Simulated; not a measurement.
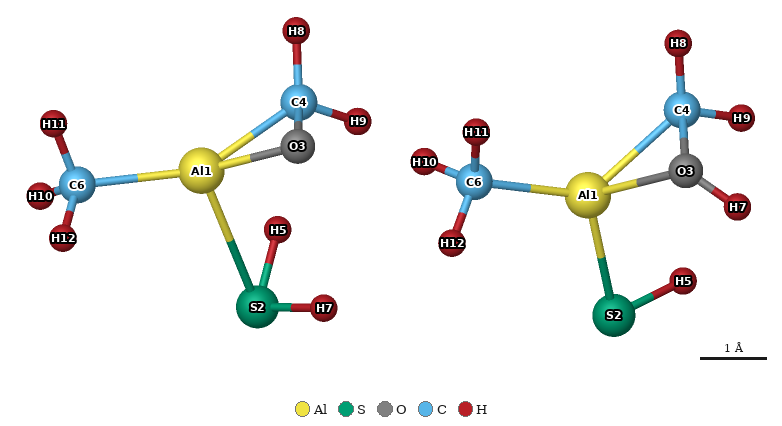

Two geometries of C2H7AlOS (started from a transition state, displaced along its imaginary mode), drawn at one scale. One is the start of a relaxation, the other its converged end. A ball-and-stick model, seen at a tilt.

These are results of an electronic-structure code, RKS PBE0-D4/def2-TZVP, not measurements. Set-up: force threshold 0.005 eV/Å; at most 200 steps.

Which one is relaxed?

Answer. The right one is the relaxed one. The largest move after the best rigid fit is that of H7, 1.93 Å. Largest moves by element: H 1.93 Å, S 0.67 Å, Al 0.64 Å, O 0.39 Å, C 0.16 Å. Among the contacts that change: S2–H7 1.347 → 3.463 Å, O3–H7 2.792 → 0.962 Å, Al1–S2 2.596 → 2.214 Å, Al1–O3 1.731 → 1.976 Å. New bonds form, among them: O3–H7 (2.79 → 0.96 Å). Bonds break, among them: S2–H7 (1.35 → 3.46 Å). Among the angles between lasting bonds that change: Al1–S2–H5 60.3° → 94.2°, O3–Al1–C6 139.5° → 112.2°, C4–Al1–C6 152.0° → 125.5°. After 32 accepted moves (36 points after the start) the energy has fallen by 38.2 kcal/mol. Largest force component: 2.1 eV/Å at the start, 0.0029 eV/Å at the end. The line search rejected the trial steps at points 4, 20, 30, 32 of the run, counted from 0. The run took 72 s on 8 threads of Arm Neoverse V2 (shared host).
